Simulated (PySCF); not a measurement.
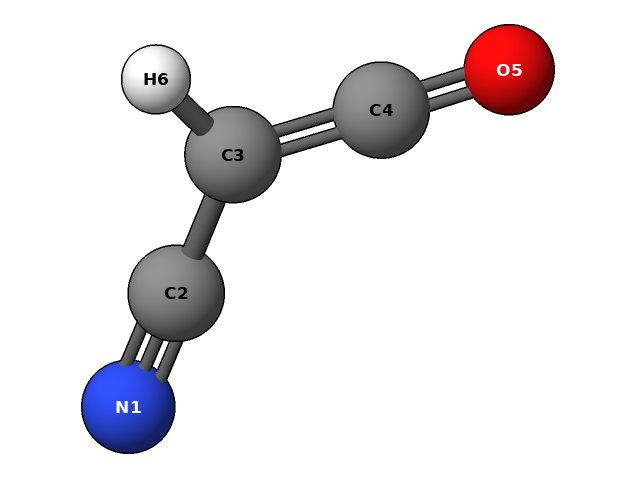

The questions are on isotropic NMR shieldings of the C atoms. The computed structure is the end point of a PBE0-D3(BJ)/def2-SVP optimisation. No frequency run is at hand to confirm it as a minimum. Method: GIAO PBE0/aug-cc-pVDZ NMR shielding, non-relativistic, gas phase (PySCF 2.14.0).

List the isotropic NMR shieldings of the C atoms.

```json
{"atom": "C2", "σ (ppm)": "91.2"}
{"atom": "C3", "σ (ppm)": "187.4"}
{"atom": "C4", "σ (ppm)": "6.2"}
```

The PBE0/aug-cc-pVDZ NMR shielding run behind this (6 atoms in its input) took 6.1 s (wall time) on one thread (processor not recorded).
